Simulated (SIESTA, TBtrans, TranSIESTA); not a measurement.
# Transport through In chain with one C atom in line, part 3 of 3

Aim: how much does the transmission of In chain with one C atom in line hang on the level of theory, and what does each level cost? The current runs along the third cell vector; the first and last atoms are layers of the leads.

SIESTA 5.4.2, TranSIESTA 5.4.2 and TBtrans 5.4.2; PBE, numerical atomic orbitals (DZP), PseudoDojo norm-conserving files converted to PSML; other levels are named step by step (the session's first sound run).

So far, transmission at the Fermi level: step 4 (transmission at zero bias, case PBE, DZP) 1.29; step 6 (case basis SZ) 1.36; step 8 (case basis DZ) 1.29; step 10 (case basis SZP) 1.32.

## (11) The junction at zero bias, case energy shift 0.02 Ry

This step: PBE, numerical atomic orbitals (DZP), PseudoDojo norm-conserving files converted to PSML; open system by non-equilibrium Green functions (TranSIESTA 5.4.2).

Changed here: energy shift 0.02 Ry. The energy shift sets how far the orbitals reach: a smaller one gives longer tails, which matter for tunnelling. The electrode was run again at this level first.

The input, DEV.fdf:

```
SystemLabel DEV
NumberOfAtoms 11
NumberOfSpecies 2
%block ChemicalSpeciesLabel
  1 49 In
  2 6 C
%endblock ChemicalSpeciesLabel
LatticeConstant 1.0 Ang
%block LatticeVectors
  9.000000 0.000000 0.000000
  0.000000 9.000000 0.000000
  0.000000 0.000000 30.641400
%endblock LatticeVectors
AtomicCoordinatesFormat Ang
%block AtomicCoordinatesAndAtomicSpecies
  4.500000 4.500000 1.475000 1
  4.500000 4.500000 4.425000 1
  4.500000 4.500000 7.375000 1
  4.500000 4.500000 10.325000 1
  4.500000 4.500000 13.275000 1
  4.500000 4.500000 15.320700 2
  4.500000 4.500000 17.366400 1
  4.500000 4.500000 20.316400 1
  4.500000 4.500000 23.266400 1
  4.500000 4.500000 26.216400 1
  4.500000 4.500000 29.166400 1
%endblock AtomicCoordinatesAndAtomicSpecies
XC.Functional GGA
XC.Authors PBE
PAO.BasisSize DZP
PAO.EnergyShift 0.02 Ry
PAO.SplitNorm 0.15
Mesh.Cutoff 250 Ry
ElectronicTemperature 300 K
Spin non-polarized
MaxSCFIterations 200
SCF.MustConverge true
SCF.DM.Tolerance 0.002
SCF.H.Tolerance 0.03 eV
TS.SCF.DM.Tolerance 0.0001
TS.SCF.H.Tolerance 2.205e-04 Ry
SCF.Mixer.Method Pulay
SCF.Mixer.Weight 0.1
SCF.Mixer.History 10
WriteMullikenPop 1
%block kgrid.MonkhorstPack
  1 0 0 0.0
  0 1 0 0.0
  0 0 5 0.0
%endblock kgrid.MonkhorstPack
%block TS.Elecs
  Left
  Right
%endblock TS.Elecs
%block TS.Elec.Left
  HS ELEC.TSHS
  chemical-potential Left
  semi-inf-direction -A3
  electrode-position 1
  bulk true
  Eta 0.0001 eV
  Out-of-core true
  tbt.Out-of-core false
%endblock TS.Elec.Left
%block TS.Elec.Right
  HS ELEC.TSHS
  chemical-potential Right
  semi-inf-direction +A3
  electrode-position end -1
  bulk true
  Eta 0.0001 eV
  Out-of-core true
  tbt.Out-of-core false
%endblock TS.Elec.Right
%block TS.ChemPots
  Left
  Right
%endblock TS.ChemPots
%block TS.ChemPot.Left
  mu V/2
  contour.eq
    begin
      C-Left
      T-Left
    end
%endblock TS.ChemPot.Left
%block TS.Contour.C-Left
  part circle
  from -40.0 eV + V/2 to -10 kT + V/2
  points 25
  method g-legendre
%endblock TS.Contour.C-Left
%block TS.Contour.T-Left
  part tail
  from prev to inf
  points 10
  method g-fermi
%endblock TS.Contour.T-Left
%block TS.ChemPot.Right
  mu -V/2
  contour.eq
    begin
      C-Right
      T-Right
    end
%endblock TS.ChemPot.Right
%block TS.Contour.C-Right
  part circle
  from -40.0 eV - V/2 to -10 kT - V/2
  points 25
  method g-legendre
%endblock TS.Contour.C-Right
%block TS.Contour.T-Right
  part tail
  from prev to inf
  points 10
  method g-fermi
%endblock TS.Contour.T-Right
TS.Elecs.Neglect.Principal true
TS.Contours.Eq.Pole 2.5 eV
%block TS.Contours.nEq
  neq
%endblock TS.Contours.nEq
%block TS.Contour.nEq.neq
  part line
  from -|V|/2 - 5 kT to |V|/2 + 5 kT
  delta 0.02 eV
  method mid-rule
%endblock TS.Contour.nEq.neq
SaveElectrostaticPotential true
DM.UseSaveDM true
SolutionMethod transiesta
TS.Voltage 0 eV
TS.SCF.dQ.Converge false
TS.Contours.nEq.Eta 0.005 eV
```

On the command line:

```console
$ OMP_NUM_THREADS=1 mpirun -n 2 siesta DEV.fdf > short.scf0.out
```

The program printed:

```text
[...]
initatomlists: Number of atoms, orbitals, and projectors:     11   193   188
siesta: k-grid: Number of k-points = 3
ts: Voltage                                         =    0.0000 Volts
Attempting to read DM, EDM from TSDE file... Failed...
Attempting to read DM from file... Failed...
InitMesh: MESH = 90 x 90 x 300 = 2430000
[...]
iscf     Eharris(eV)        E_KS(eV)     FreeEng(eV)     dDmax    Ef(eV) dHmax(eV)
[...]
ts-scf:    8   -22658.518568   -22658.554258   -22658.554258  0.001001 -3.051162  0.032714
[...]
ts-q:    55.228    38.259     0.735    38.259     0.735  0.831E-02
ts-scf:   11   -22658.586426   -22658.585863   -22658.585863  0.000023 -3.051162  0.001647
[...]
SCF Convergence by DM+H criterion
max |DM_out - DM_in|         :     0.0000230757
max |H_out - H_in|      (eV) :     0.0016472515
     Q(TS) - Q(dev)          :     0.0083111287
SCF cycle converged after 11 iterations
Total charge                  [Q]  :    134.00831
Excess charge                [dQ]  :  8.31113E-03
siesta:         Total =  -18208.735261
siesta:         Fermi =      -3.051162
dhscf: Vacuum level (max, mean) =    0.917231    0.123052 eV
Job completed
```

The job ended after 36 s (2 MPI ranks of Arm Neoverse V2, shared host; peak memory 0.73 GiB).

The open region is not held to a fixed charge; it ends 0.0083 electron over neutrality, which is small.

## (12) T(E) at 0 V, case energy shift 0.02 Ry

This step: PBE, numerical atomic orbitals (DZP), PseudoDojo norm-conserving files converted to PSML; open system by non-equilibrium Green functions (TBtrans 5.4.2).

The input, TBT.fdf:

```
TS.Voltage 0 eV
%block TBT.k
  1 0 0 0.0
  0 1 0 0.0
  0 0 1 0.0
%endblock TBT.k
%block TBT.Contour.line
  from -2.0125 eV to 2.0125 eV
  delta 0.025 eV
  method mid-rule
%endblock TBT.Contour.line
TBT.T.Bulk true
TBT.DOS.Gf true
TBT.T.Eig 3
TBT.Elecs.Eta 0.0001 eV
TBT.DOS.A true
TBT.Current.Orb true
%include DEV.fdf
```

On the command line:

```console
$ OMP_NUM_THREADS=1 mpirun -n 2 tbtrans TBT.fdf > short.tbt0.out
```

The program printed:

```text
[set-up: chosen lines alone; mixer, timer, moment and ruler lines and repeats of a warning are left out throughout]
                           *  WELCOME TO TBtrans  *
reinit: Reading from file TBT.fdf
reinit: System Label: DEV
tbt: Number of transport k-points = 1
tbt: Electronic temperature (reference)             =  300.0000 K
tbt: No applied bias
tbt:           >> Electrodes <<
tbt: >> Left
tbt:   Chemical shift                               =    0.000000 eV
tbt:   Electronic temperature                       =  300.000000 K
[...]
tbt:   Chemical shift                               =    0.000000 eV
tbt:   Electronic temperature                       =  300.000000 K
tbt:   Electrode self-energy imaginary Eta          =  0.1000E-03 eV
ts:              >> TBtrans contour <<
 Left principal cell is perfect!
 Right principal cell is perfect!
Region (5): [A]-device
  [ 4 -- 8 ]
  [ 1 -- 3 ]
  [ 4 -- 5 ]
  [ 9 -- 11 ]
  [ 7 -- 8 ]
Region (3): [TRI] device region
tbt: [memory] sum of electrode and sparse: 820.832 kB
tbt: Estimated file size of DEV.TBT.nc: 3.976 MB
[...]
Currents (ensure entire Fermi function window):
Left -> Right, V [V] / I [A]:  0.00000     V /  0.00000     A
Left -> Right, V [V] / P [W]:  0.00000     V /  0.00000     W
```

Elapsed: 2.1 s, on 2 MPI ranks; peak memory 0.2 GiB.

One spin; set to 0 where a lead has no channel. The transmission by energy, zero at the Fermi level:

```tsv
energy (eV)	transmission
-2.000	0.241
-1.800	0
-1.600	0
-1.400	0
-1.200	0.644
-1.000	0.663
-0.800	0.653
-0.600	0.641
-0.400	0.629
-0.200	0.618
0.000	1.31
0.050	1.33
0.200	1.28
0.400	1.19
0.600	1.13
0.800	1.10
1.000	1.11
1.200	1.14
1.400	1.20
1.600	1.29
1.800	1.41
2.000	1.56
```

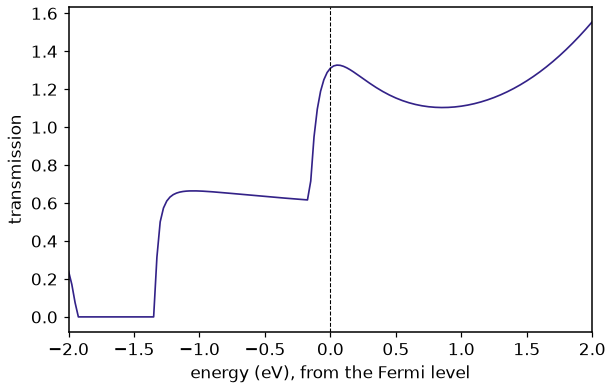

Transmission, plotted against energy.

The conductance is 1.29 G0, 1.3 % over that of the case PBE, DZP. The largest eigenchannels at the Fermi level pass 0.61, 0.35 and 0.35.

## (13) Levels compared

This step: transmission of one junction over levels of basis, functional and code, with cost (SIESTA post-processed).

The levels are set side by side. They share one geometry, unless a row names other leads, so they differ by the settings that each row names.

Times from shared hosts. Ladder, by row:

```tsv
level	program	T at E_F, sum over listed spins	conductance (G0)	r.m.s. of T(E) from the first row	core-minutes, all zero-bias steps
PBE, DZP	TBtrans	1.294	1.271	0	1.84
basis SZ	TBtrans	1.363	1.345	0.1581	1.29
basis DZ	TBtrans	1.295	1.277	0.1521	1.39
basis SZP	TBtrans	1.317	1.292	0.06041	1.55
energy shift 0.02 Ry	TBtrans	1.311	1.288	0.05271	1.43
```

1e-10 stands for smaller values and for energies where a level's lead has no channel. The transmission by energy, zero at the Fermi level:

```tsv
energy (eV)	PBE, DZP	basis SZ	basis DZ	basis SZP	energy shift 0.02 Ry
-2.000	0.233	0.518	0.560	0.204	0.241
-1.500	1.0e-10	1.0e-10	1.0e-10	1.0e-10	1.0e-10
-1.000	0.643	0.567	0.613	0.595	0.663
-0.500	0.622	0.579	0.603	0.589	0.635
0.000	1.29	1.36	1.29	1.32	1.31
0.500	1.14	1.21	1.19	1.11	1.15
1.000	1.10	1.20	1.17	1.06	1.11
1.500	1.24	1.38	1.33	1.18	1.24
2.000	1.55	1.72	1.66	1.47	1.56
```

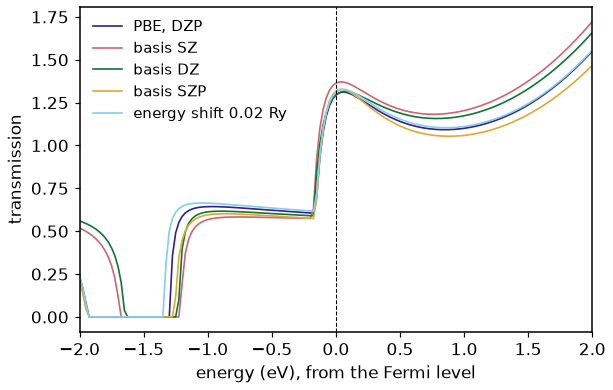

Transmission against energy.

## (14) Self-consistent junction, 0 V: weight = 0.01 and history = 3

This step: PBE, numerical atomic orbitals (DZP), PseudoDojo norm-conserving files converted to PSML; open system by non-equilibrium Green functions (TranSIESTA 5.4.2).

Changed here: weight 0.01, history 3. The mixing changes the road to self-consistency and should leave the result alone.

Edit DEV.fdf of step 11 so:

```diff
@@ -30,3 +30,3 @@
 PAO.BasisSize DZP
-PAO.EnergyShift 0.02 Ry
+PAO.EnergyShift 0.01 Ry
 PAO.SplitNorm 0.15
@@ -42,4 +42,4 @@
 SCF.Mixer.Method Pulay
-SCF.Mixer.Weight 0.1
-SCF.Mixer.History 10
+SCF.Mixer.Weight 0.01
+SCF.Mixer.History 3
 WriteMullikenPop 1
```

On the command line:

```console
$ OMP_NUM_THREADS=1 mpirun -n 2 siesta DEV.fdf > dzp.v0.scf0.out
```

The program printed:

```text
[...]
initatomlists: Number of atoms, orbitals, and projectors:     11   193   188
siesta: k-grid: Number of k-points = 3
ts: Voltage                                         =    0.0000 Volts
Attempting to read DM, EDM from TSDE file... Failed...
Attempting to read DM from file... Failed...
InitMesh: MESH = 90 x 90 x 300 = 2430000
[...]
iscf     Eharris(eV)        E_KS(eV)     FreeEng(eV)     dDmax    Ef(eV) dHmax(eV)
[...]
ts-scf:   29   -22643.192468   -22643.193251   -22643.193251  0.000044 -3.343303  0.003005
[...]
ts-q:    55.233    38.206     0.764    38.206     0.764  0.968E-02
ts-scf:   32   -22643.192074   -22643.191728   -22643.191728  0.000014 -3.343303  0.002951
[...]
SCF Convergence by DM+H criterion
max |DM_out - DM_in|         :     0.0000135107
max |H_out - H_in|      (eV) :     0.0029513394
     Q(TS) - Q(dev)          :     0.0096847995
SCF cycle converged after 32 iterations
Total charge                  [Q]  :    134.00968
Excess charge                [dQ]  :  9.68480E-03
siesta:         Total =  -18219.400494
siesta:         Fermi =      -3.343303
dhscf: Vacuum level (max, mean) =    0.772688    0.094715 eV
Job completed
```

Elapsed: 2.1 min, on 2 MPI ranks; peak memory 0.79 GiB.

The open region is not held to a fixed charge; it ends 0.0097 electron over neutrality, which is small.

## (15) T(E) at 0 V: weight = 0.01 and history = 3

This step: PBE, numerical atomic orbitals (DZP), PseudoDojo norm-conserving files converted to PSML; open system by non-equilibrium Green functions (TBtrans 5.4.2).

TBT.fdf is that of step 12.

On the command line:

```console
$ OMP_NUM_THREADS=1 mpirun -n 2 tbtrans TBT.fdf > dzp.v0.tbt0.out
```

The program printed:

```text
[set-up: chosen lines alone; mixer, timer, moment and ruler lines and repeats of a warning are left out throughout]
                           *  WELCOME TO TBtrans  *
reinit: Reading from file TBT.fdf
reinit: System Label: DEV
tbt: Number of transport k-points = 1
tbt: Electronic temperature (reference)             =  300.0000 K
tbt: No applied bias
tbt:           >> Electrodes <<
tbt: >> Left
tbt:   Chemical shift                               =    0.000000 eV
tbt:   Electronic temperature                       =  300.000000 K
[...]
tbt:   Chemical shift                               =    0.000000 eV
tbt:   Electronic temperature                       =  300.000000 K
tbt:   Electrode self-energy imaginary Eta          =  0.1000E-03 eV
ts:              >> TBtrans contour <<
 Left principal cell is perfect!
 Right principal cell is perfect!
Region (5): [A]-device
  [ 4 -- 8 ]
  [ 1 -- 3 ]
  [ 4 -- 5 ]
  [ 9 -- 11 ]
  [ 7 -- 8 ]
Region (2): [TRI] device region
tbt: [memory] sum of electrode and sparse: 837.082 kB
tbt: Estimated file size of DEV.TBT.nc: 4.174 MB
[...]
Currents (ensure entire Fermi function window):
Left -> Right, V [V] / I [A]:  0.00000     V /  0.00000     A
Left -> Right, V [V] / P [W]:  0.00000     V /  0.00000     W
```

The job ended after 2.1 s (2 MPI ranks; peak memory 0.2 GiB).

One spin; set to 0 where a lead has no channel. Table of transmission by energy, zero at the Fermi level:

```tsv
energy (eV)	transmission
-2.0000	0.232
-1.7500	0
-1.5000	0
-1.2500	0.489
-1.0000	0.642
-0.7500	0.635
-0.5000	0.622
-0.2500	0.608
0.0000	1.29
0.0500	1.31
0.2500	1.24
0.5000	1.14
0.7500	1.10
1.0000	1.10
1.2500	1.15
1.5000	1.24
1.7500	1.37
2.0000	1.55
```

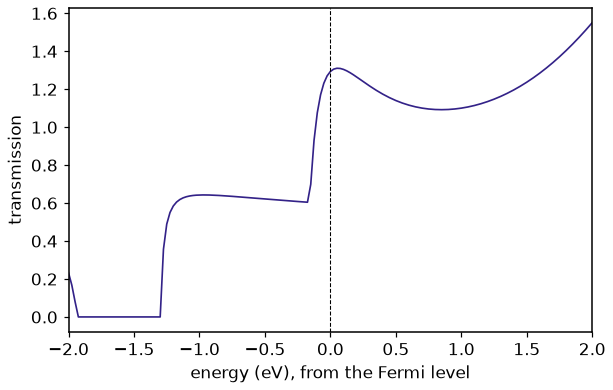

Transmission against energy.

The conductance is 1.27 G0, within 0.5 % of that of the case PBE, DZP. The largest eigenchannels at the Fermi level pass 0.60, 0.35 and 0.35.

## (16) Results

```json
{"conductance, PBE, DZP": "1.27 G₀", "conductance, basis SZ": "1.35 G₀", "conductance, basis DZ": "1.28 G₀", "conductance, basis SZP": "1.29 G₀", "conductance, energy shift 0.02 Ry": "1.29 G₀", "conductance, weight 0.01, history 3": "1.27 G₀"}
```

The conductance is 1.27 G0 by PBE, DZP and spans 1.27 (PBE, DZP) to 1.35 G0 (basis SZ) over the 5 levels of the ladder counted here; side tests aren't counted. So the choice hardly matters here. In the case PBE, DZP the junction passes 42 % of what the lead's channels allow. Among rungs that give a conductance the cost spans 1.3 to 1.8 core-minutes on shared hosts, where costs within about 30 % count as alike and the number of cycles enters too; among the ladder's rungs the cheapest within 10 % of the conductance by PBE, DZP is basis SZ, basis DZ, energy shift 0.02 Ry or basis SZP, a match at the Fermi level that need not hold over the whole curve. The geometry stands as built, unrelaxed. The leads are evenly spaced chains of single atoms, an idealisation: real ones can dimerise or buckle, and some carry moments. Of the session's 19 records, 5 are not shown: repeated electrode runs and relaxations, cycles of the same form as earlier ones, some side tests of settings, or summaries that rest on unsound runs.

[Logs are printed without paths, hosts, clocks, repeated set-up lines and the standing remarks that a program may print on its own settings, such as how far it seeks lower states.]

[Hosts, paths, dates, database ids (printed as entryN), source tags and the programs' standing remarks are cut or masked in the printed files.]

[The hand estimate by Mott's formula is printed only where it lies within 25 % of the full integral.]
